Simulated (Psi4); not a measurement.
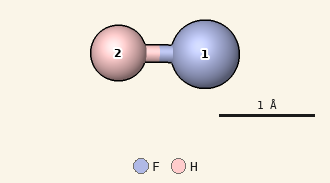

**Figure 1.** The input geometry (ball-and-stick view, seen on its broad side; atoms are numbered from 1 in the order of the input). Bond lengths as drawn: F–H 0.92 Å.

# Single-point calculation, with input and output: HF

- system: HF, SMILES F
- method: CISDT/6-311G, RHF (Psi4 1.11)

The geometry comes from this level: PBE0-D4/def2-TZVP.

The input (fh.json):
```
{
 "schema_name": "qcschema_input",
 "schema_version": 1,
 "molecule": {
  "schema_name": "qcschema_molecule",
  "schema_version": 2,
  "symbols": ["F", "H"],
  "geometry": [-0.73699319, 0.2732544, -0.37114221, 0.73699319, -0.2732544, 0.37114221],
  "molecular_charge": 0,
  "molecular_multiplicity": 1,
  "fix_symmetry": "c1"
 },
 "driver": "energy",
 "model": {
  "method": "cisdt",
  "basis": "6-311G"
 },
 "keywords": {
  "reference": "rhf",
  "freeze_core": true,
  "scf_type": "pk",
  "screening": "schwarz"
 }
}
```

Run on 1 thread of Intel Xeon (Sapphire Rapids), 16 GiB of memory available, shared host.

Run as:
```bash
psi4 --qcschema fh.json -n 1 --memory 1600MB
```

Output:
```
Psi4 1.11 release

   => Loading Basis Set <=

    Name: 6-311G
    Role: ORBITAL
    Keyword: BASIS

         ---------------------------------------------------------
                                   SCF
                              RHF Reference
                        1 Threads,   1525 MiB Core
         ---------------------------------------------------------

  ==> Geometry <==

    Molecular point group: c1
    Full point group: C_inf_v

    Geometry (in Bohr), charge = 0, multiplicity = 1:

       Center              X                  Y                   Z               Mass
    ------------   -----------------  -----------------  -----------------  -----------------
         F            0.000000000000    -0.000000000000    -0.087576637933    18.998403162730
         H           -0.000000000000     0.000000000000     1.650897945453     1.007825032230

  Running in c1 symmetry.

  Rotational constants: A = ************  B =     20.81232  C =     20.81232 [cm^-1]
  Rotational constants: A = ************  B = 623937.68897  C = 623937.68897 [MHz]
  Nuclear repulsion =    5.176952304055543

  Charge       = 0
  Multiplicity = 1
  Electrons    = 10
  Nalpha       = 5
  Nbeta        = 5

  ==> Algorithm <==

  SCF Algorithm Type is PK.
  DIIS enabled.
  MOM disabled.
  Fractional occupation disabled.
  Guess Type is SAD.
  Energy threshold   = 1.00e-08
  Density threshold  = 1.00e-08
  Integral threshold = 1.00e-12

  ==> Primary Basis <==

  Basis Set: 6-311G
    Blend: 6-311G
    Number of shells: 10
    Number of basis functions: 16
    Number of Cartesian functions: 16
    Spherical Harmonics?: true
    Max angular momentum: 1

  ==> Integral Setup <==

  Using in-core PK algorithm.
   Calculation information:
      Number of atoms:                   2
      Number of AO shells:              10
      Number of primitives:             21
      Number of atomic orbitals:        16
      Number of basis functions:        16

      Integral cutoff                 1.00e-12
      Number of threads:                 1

  Performing in-core PK
  Using 18632 doubles for integral storage.
  We computed 1540 shell quartets total.
  Whereas there are 1540 unique shell quartets.

  ==> DiskJK: Disk-Based J/K Matrices <==

    J tasked:                  Yes
    K tasked:                  Yes
    wK tasked:                  No
    Memory [MiB]:             1144
    Schwarz Cutoff:          1E-12

  Minimum eigenvalue in the overlap matrix is 5.9891746849E-02.
  Reciprocal condition number of the overlap matrix is 1.7329735041E-02.
    Using symmetric orthogonalization.

  ==> Pre-Iterations <==

  SCF Guess: Superposition of Atomic Densities via on-the-fly atomic UHF (no occupation information).

   -------------------------
    Irrep   Nso     Nmo
   -------------------------
     A         16      16
   -------------------------
    Total      16      16
   -------------------------

  ==> Iterations <==

                        Total Energy        Delta E     RMS |[F,P]|

   @RHF iter SAD:   -99.62039657176285   -9.96204e+01   0.00000e+00
   @RHF iter   1:   -99.97977206700769   -3.59375e-01   2.04952e-02 DIIS/ADIIS
   @RHF iter   2:  -100.01164920157422   -3.18771e-02   1.24703e-02 DIIS/ADIIS
   @RHF iter   3:  -100.02121658319457   -9.56738e-03   1.34656e-03 DIIS/ADIIS
   @RHF iter   4:  -100.02151238732509   -2.95804e-04   2.68355e-04 DIIS/ADIIS
   @RHF iter   5:  -100.02152904484134   -1.66575e-05   4.07272e-05 DIIS
   @RHF iter   6:  -100.02152944118454   -3.96343e-07   3.19583e-06 DIIS
   @RHF iter   7:  -100.02152944405512   -2.87058e-09   2.56334e-07 DIIS
   @RHF iter   8:  -100.02152944407131   -1.61862e-11   4.19149e-08 DIIS
   @RHF iter   9:  -100.02152944407156   -2.55795e-13   3.81371e-09 DIIS
  Energy and wave function converged.

  ==> Post-Iterations <==

    Orbital Energies [Eh]
    ---------------------

    Doubly Occupied:

       1A    -26.278830     2A     -1.597114     3A     -0.747185
       4A     -0.640039     5A     -0.640039

    Virtual:

       6A      0.138794     7A      0.550579     8A      1.206251
       9A      1.206251    10A      1.289594    11A      1.629728
      12A      2.392898    13A      6.652069    14A      6.652069
      15A      6.809669    16A     68.623157

    Final Occupation by Irrep:
              A
    DOCC [     5 ]
    NA   [     5 ]
    NB   [     5 ]

  @RHF Final Energy:  -100.02152944407156

   => Energetics <=

    Nuclear Repulsion Energy =              5.1769523040555434
    One-Electron Energy =                -150.5905480389884872
    Two-Electron Energy =                  45.3920662908613934
    Total Energy =                       -100.0215294440715610

Computation Completed

Properties will be evaluated at   0.000000,   0.000000,   0.000000 [a0]

Properties computed using the SCF density matrix

 Multipole Moments:

 ------------------------------------------------------------------------------------
     Multipole            Electronic (a.u.)      Nuclear  (a.u.)        Total (a.u.)
 ------------------------------------------------------------------------------------

 L = 1.  Multiply by 2.5417464519 to convert [e a0] to [Debye]
 Dipole X            :         -0.0000000           -0.0000000           -0.0000000
 Dipole Y            :         -0.0000000            0.0000000           -0.0000000
 Dipole Z            :          0.0568967            0.8627082            0.9196049
 Magnitude           :                                                    0.9196049

 ------------------------------------------------------------------------------------

	total time  =          0 seconds =       0.00 minutes
 MINTS: Wrapper to libmints.

   Calculation information:
      Number of threads:                 1
      Number of atoms:                   2
      Number of AO shells:              10
      Number of SO shells:              10
      Number of primitives:             21
      Number of atomic orbitals:        16
      Number of basis functions:        16

      Number of irreps:                  1
      Integral cutoff                 1.00e-12
      Number of functions per irrep: [  16 ]

 OEINTS: Overlap, kinetic, potential, dipole, and quadrupole integrals
         stored in file 35.

      Computing two-electron integrals...done
      Computed 2701 non-zero two-electron integrals.
        Stored in file 33.

         ---------------------------------------------------------
                          Configuration Interaction
                            (a 'D E T C I' module)

         ---------------------------------------------------------

   ==> Parameters <==

    EX LEVEL       =        3      H0 BLOCKSIZE  =     1000
    VAL EX LEVEL   =        0      H0 GUESS SIZE =     1000
    H0COUPLINGSIZE =        0      H0 COUPLING   =       NO
    MAXITER        =       24      NUM PRINT     =       20
    NUM ROOTS      =        1      ICORE         =        1
    PRINT LVL      =        1      FCI           =       NO
    R CONV         = 1.00e-04      MIXED         =      YES
    E CONV         = 1.00e-06      MIXED4        =      YES
    R4S            =       NO      REPL OTF      =       NO
    DIAG METHOD    =      SEM      FOLLOW ROOT   =        0
    PRECONDITIONER = DAVIDSON      UPDATE        = DAVIDSON
    S              =   0.0000      Ms0           =      YES
    GUESS VECTOR   =  H0BLOCK      OPENTYPE      =     NONE
    COLLAPSE SIZE  =        1      HD AVG        = EVANGELISTI
    MAX NUM VECS   =       25      REF SYM       =     AUTO
    IOPEN        =       NO

    EX ALLOW       =  1  1  1
    STATE AVERAGE  =  0(1.00)

   ==> CI Orbital and Space information <==

    RAS1 LVL      =        3      A RAS3 MAX    =        3
    RAS1 MIN      =        5      B RAS3 MAX    =        3
    A RAS1 LVL    =        3      RAS4 LVL      =       15
    A RAS1 MIN    =        1      A RAS4 MAX    =        0
    A RAS1 MAX    =        4      B RAS4 MAX    =        0
    B RAS1 LVL    =        3      RAS4 MAX      =        0
    B RAS1 MIN    =        1      A RAS34 MAX   =        3
    B RAS1 MAX    =        4      B RAS34 MAX   =        3
    RAS3 LVL      =        4      RAS34 MAX     =        3
    RAS3 MAX      =        3
   ------------------------------------
               Space    Total     A
   ------------------------------------
                 Nso       16    16
                 Nmo       16    16
               Ndocc        5     5
               Nsocc        0     0
   ------------------------------------
              CI Spaces
   ------------------------------------
        Dropped DOCC        1     1
                RAS1        4     4
                RAS2        0     0
                RAS3       11    11
                RAS4        0     0
      Active (total)       15    15
        Dropped UOCC        0     0
   ------------------------------------

   ==> Setting up CI strings <==

    There are 1035 alpha and 1035 beta strings
    The CI space requires 33045 (3.30E+04) determinants and 10 blocks

   ==> Transforming CI integrals <==

	Presorting SO-basis two-electron integrals.
	Sorting File: SO Ints (nn|nn) nbuckets = 1
	Constructing frozen core operators
	Starting first half-transformation.
	Sorting half-transformed integrals.
	First half integral transformation complete.
	Starting second half-transformation.
	Two-electron integral transformation complete.

   ==> Starting CI iterations <==

    H0 Block Eigenvalue = -100.10225430

    Simultaneous Expansion Method (Block Davidson Method)
    Using 1 initial trial vectors

     Iter   Root       Total Energy       Delta E      C RMS

   @CI  0:     0   -100.102254301606   -2.8652E+01   7.1335E-01
   @CI  1:     0   -100.161762513288   -5.9508E-02   1.1669E-01
   @CI  2:     0   -100.163380019077   -1.6175E-03   2.7649E-02
   @CI  3:     0   -100.163514977020   -1.3496E-04   8.2491E-03
   @CI  4:     0   -100.163526859320   -1.1882E-05   2.6375E-03
   @CI  5:     0   -100.163528486076   -1.6268E-06   1.0401E-03
   @CI  6:     0   -100.163528711533   -2.2546E-07   3.1021E-04
   @CI  7:     0   -100.163528729809   -1.8277E-08   8.9674E-05 c

   ==> Energetics <==

    SCF energy =         -100.021529444071561
    Total CI energy =    -100.163528729809485

   ==> CISDT root 0 information <==

    CISDT Root 0 energy =  -100.163528729809485

   The 20 most important determinants:

    *   1   -0.983318  (    0,    0)  2AX 3AX 4AX 5AX
    *   2    0.049262  (    7,    7)  2AX 4AX 5AX 7AX
    *   3    0.043356  (   14,   14)  2AX 3AX 5AX 9AX
    *   4    0.043356  (    9,    9)  2AX 3AX 4AX 8AX
    *   5    0.030432  (    9,   14)  2AX 3AX 4AA 5AB 8AA 9AB
    *   6    0.030432  (   14,    9)  2AX 3AX 4AB 5AA 8AB 9AA
    *   7    0.029748  (   19,   19)  2AX 4AX 5AX 10AX
    *   8    0.028477  (    3,    7)  2AX 4AX 5AX 6AA 7AB
    *   9    0.028477  (    7,    3)  2AX 4AX 5AX 6AB 7AA
    *  10   -0.024735  (    9,   19)  2AX 3AA 4AX 5AB 8AA 10AB
    *  11   -0.024735  (   19,    9)  2AX 3AB 4AX 5AA 8AB 10AA
    *  12   -0.024735  (   14,   19)  2AX 3AA 4AB 5AX 9AA 10AB
    *  13   -0.024735  (   19,   14)  2AX 3AB 4AA 5AX 9AB 10AA
    *  14    0.022048  (    0,   75)  2AX 3AX 4AA 5AA 8AB 9AB
    *  15    0.022048  (   75,    0)  2AX 3AX 4AB 5AB 8AA 9AA
    *  16    0.021275  (    3,    3)  2AX 4AX 5AX 6AX
    *  17    0.021251  (   14,   24)  2AA 3AX 4AB 5AX 9AA 11AB
    *  18    0.021251  (   24,   14)  2AB 3AX 4AA 5AX 9AB 11AA
    *  19    0.021251  (    9,   24)  2AA 3AX 4AX 5AB 8AA 11AB
    *  20    0.021251  (   24,    9)  2AB 3AX 4AX 5AA 8AB 11AA

		 "A good bug is a dead bug"

			 - Starship Troopers

		 "I didn't write FORTRAN.  That's the problem."

    Psi4 run time: 0:00:01.05
```

File result.json:
```
{
 "driver": "energy",
 "model": {
  "method": "cisdt",
  "basis": "6-311G"
 },
 "success": true,
 "return_result": -100.16352872980949,
 "properties": {
  "calcinfo_nbasis": 16,
  "calcinfo_nmo": 16,
  "calcinfo_nalpha": 5,
  "calcinfo_nbeta": 5,
  "calcinfo_natom": 2,
  "nuclear_repulsion_energy": 5.176952304055543,
  "return_energy": -100.16352872980949,
  "scf_one_electron_energy": -150.5905480389885,
  "scf_two_electron_energy": 45.39206629086139,
  "scf_dipole_moment": [-1.1043265515029319e-16, -8.019186158538262e-17, 0.9196049161834197],
  "scf_total_energy": -100.02152944407156,
  "scf_iterations": 9
 }
}
```

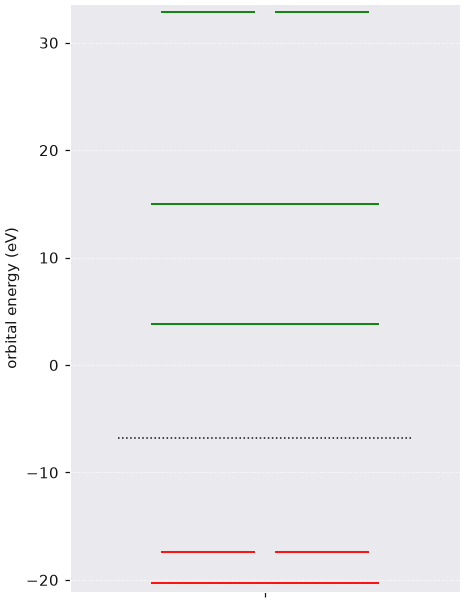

**Figure 2.** Orbital energies near the frontier (SCF reference); the dotted line parts filled from empty levels, and levels within 0.02 eV of each other stand side by side. Highest filled −17.42 eV, lowest empty 3.78 eV, 21.20 eV apart.

Summary:

| quantity | value |
| --- | --- |
| outcome | converged |
| total energy | −100.163529 hartree |
| SCF energy | −100.021529 hartree |
| correlation energy | −0.141999 hartree |
| basis functions | 16 |
| HOMO of the SCF reference | −17.42 eV |
| LUMO of the SCF reference | 3.78 eV |
| wall time | 2 s |
| peak memory | 0.22 GiB |

Notes:

Settings chosen away from the usual ones: screening set to schwarz.
